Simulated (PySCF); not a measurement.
**NMR shielding calculation, with input and output: C6H15N**

- system: C6H15N
- method: GIAO PBE0/3-21G NMR shielding, non-relativistic, gas phase (PySCF 2.14.0)

The geometry comes from this level: GFN2-xTB. Figures and captions count atoms from 1; the log counts them from 0 in places.

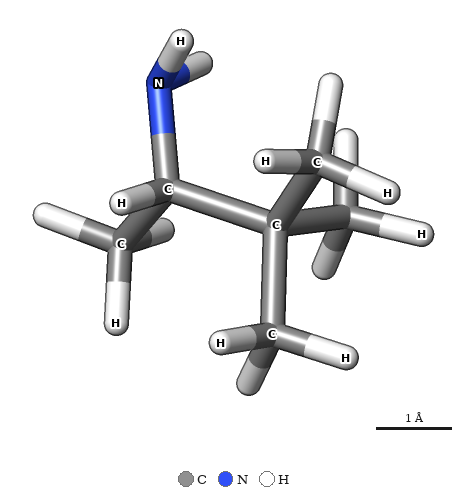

*The input geometry (stick view, seen at a tilt).*

## Input file
```
{"job": {"kind": "nmr", "xc": "PBE0", "basis": "3-21G", "pop": false}, "charge": 0, "multiplicity": 1}
C     -1.595478    -1.348855     0.217919
C     -0.993834     0.041634     0.420874
N     -1.859264     0.981968    -0.272455
C      0.518980     0.131373     0.044676
C      0.996454     1.579133     0.223783
C      0.774465    -0.294876    -1.403204
C      1.339109    -0.758013     0.983495
H     -1.569332    -1.633169    -0.830687
H     -1.073716    -2.098537     0.804034
H     -2.635237    -1.322485     0.532639
H     -1.070899     0.289756     1.487948
H     -1.825286     0.821702    -1.273068
H     -1.580695     1.938645    -0.092237
H      0.544754     2.241098    -0.513029
H      0.750551     1.944061     1.219613
H      2.075789     1.635438     0.098212
H      0.155151     0.272998    -2.095650
H      0.570628    -1.353252    -1.541506
H      1.815810    -0.116907    -1.664038
H      1.097333    -1.807956     0.844996
H      2.401541    -0.631249     0.784648
H      1.152768    -0.493123     2.022189
```

The first line tells a small driver script what to run in PySCF; the rest is the geometry in Å.

Hardware: 1 CPU thread, shared host.

Launched with:
```bash
OMP_NUM_THREADS=1 python <driver script> task.json out
```

## Log
```
coarse grid: 16880 points
cycle   1  E = -290.4179409975  dE =  3.988e-01  |g| = 4.601e-01  |ddm| = 4.066e+00
cycle   2  E = -290.4177661719  dE =  1.748e-04  |g| = 4.745e-01  |ddm| = 1.060e+00
cycle   3  E = -290.4723952506  dE = -5.463e-02  |g| = 2.240e-02  |ddm| = 5.059e-01
cycle   4  E = -290.4724462263  dE = -5.098e-05  |g| = 1.647e-02  |ddm| = 4.022e-02
cycle   5  E = -290.4725059391  dE = -5.971e-05  |g| = 1.623e-03  |ddm| = 1.961e-02
cycle   6  E = -290.4725065072  dE = -5.681e-07  |g| = 7.019e-04  |ddm| = 3.191e-03
final grid: 158824 points
cycle   7  E = -290.4833770957  dE = -7.099e-05  |g| = 9.232e-03  |ddm| = 3.442e-02
cycle   8  E = -290.4833750368  dE =  2.059e-06  |g| = 9.674e-03  |ddm| = 2.119e-02
cycle   9  E = -290.4833987216  dE = -2.368e-05  |g| = 3.016e-04  |ddm| = 1.180e-02
cycle  10  E = -290.4833987389  dE = -1.724e-08  |g| = 1.890e-04  |ddm| = 7.908e-04
cycle  11  E = -290.4833987476  dE = -8.733e-09  |g| = 2.157e-05  |ddm| = 2.426e-04
cycle  12  E = -290.4833987477  dE = -9.265e-11  |g| = 9.283e-06  |ddm| = 3.500e-05
```

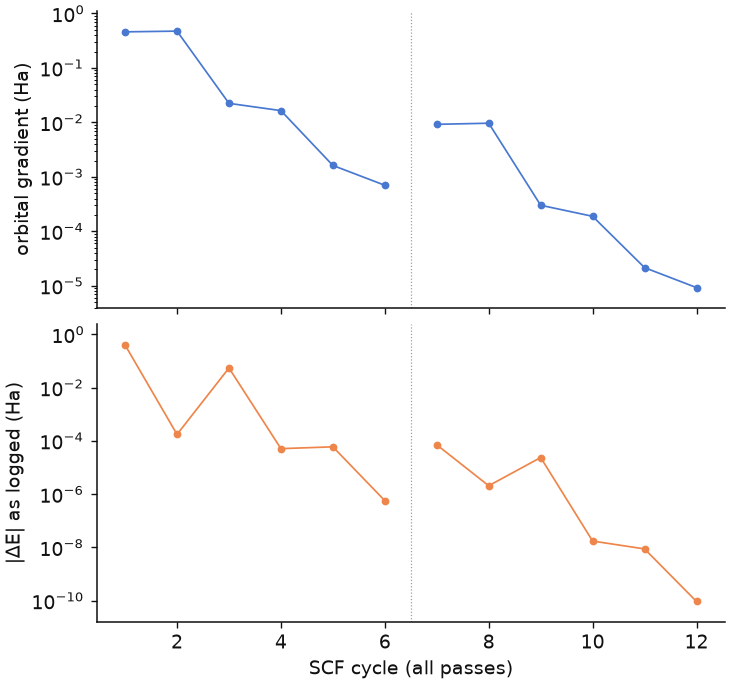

*Convergence of the self-consistent field: orbital gradient and size of the energy change against the SCF cycle. The dotted line marks the change from a coarse to the final integration grid.*

The first 6 cycles use a coarse grid, the final grid takes over at cycle 7, and the field converges after 12 cycles in all.

```
converged SCF energy = -290.4833987477

GIAO shielding tensors (ppm)
atom      isotropic    diamagn.    paramagn.     s11        s22        s33       span
  0 C      190.822     245.371     -54.549    177.461    186.603    208.401     30.940
  1 C      156.552     233.646     -77.094    137.809    159.310    172.537     34.728
  2 N      249.077     318.886     -69.809    215.275    257.810    274.146     58.871
  3 C      175.812     229.742     -53.930    170.251    172.953    184.232     13.980
  4 C      181.444     246.888     -65.444    165.780    172.153    206.398     40.618
  5 C      188.746     246.002     -57.256    175.487    182.742    208.007     32.520
  6 C      181.574     246.437     -64.863    167.949    169.288    207.485     39.536
  7 H       32.253      30.338       1.914     27.899     31.578     37.282      9.383
  8 H       31.879      30.215       1.664     25.841     31.457     38.339     12.498
  9 H       31.626      30.902       0.724     26.774     28.829     39.276     12.501
 10 H       30.520      31.362      -0.842     27.373     29.263     34.922      7.548
 11 H       33.486      32.305       1.181     27.460     31.173     41.825     14.365
 12 H       32.917      32.513       0.404     25.104     30.345     43.301     18.197
 13 H       31.890      31.790       0.101     27.398     30.358     37.915     10.518
 14 H       32.325      31.777       0.547     28.575     29.187     39.212     10.637
 15 H       32.305      32.773      -0.468     28.416     29.893     38.606     10.190
 16 H       32.240      31.316       0.924     27.714     30.666     38.341     10.627
 17 H       32.185      31.044       1.140     27.490     30.463     38.602     11.113
 18 H       32.470      32.429       0.041     28.391     30.405     38.615     10.224
 19 H       31.946      31.119       0.827     27.040     30.806     37.993     10.953
 20 H       32.119      32.554      -0.435     27.987     29.635     38.736     10.749
 21 H       32.226      31.487       0.739     28.609     29.241     38.829     10.220
```

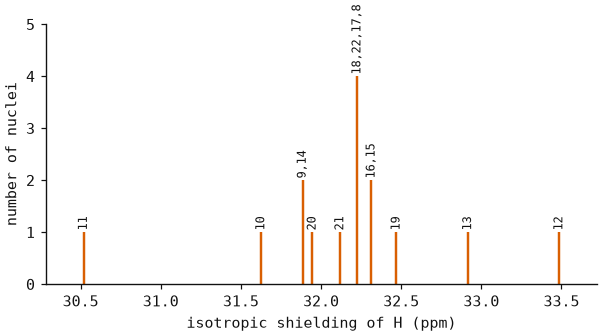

*Isotropic shieldings of the hydrogen nuclei in this fixed geometry, labelled by atom number; shielding grows to the right, so chemical shift grows to the left.*

The least shielded is H11 (30.5 ppm), the most shielded H12 (33.5 ppm).

## Summary

| quantity | value |
| --- | --- |
| outcome | converged |
| total energy | −290.483399 hartree |
| HOMO | −5.89 eV |
| LUMO | 2.73 eV |
| dipole moment | 1.37 D |
| isotropic shielding, C | 156.6 to 190.8 ppm |
| isotropic shielding, N | 249.1 ppm |
| isotropic shielding, H | 30.5 to 33.5 ppm |
| wall time | 7.4 s |
| peak memory | 0.58 GiB |

## Notes

Settings chosen away from the usual ones: PBE0/3-21G.

Hardware: one thread of Arm Neoverse V2. The machine was shared with other jobs.
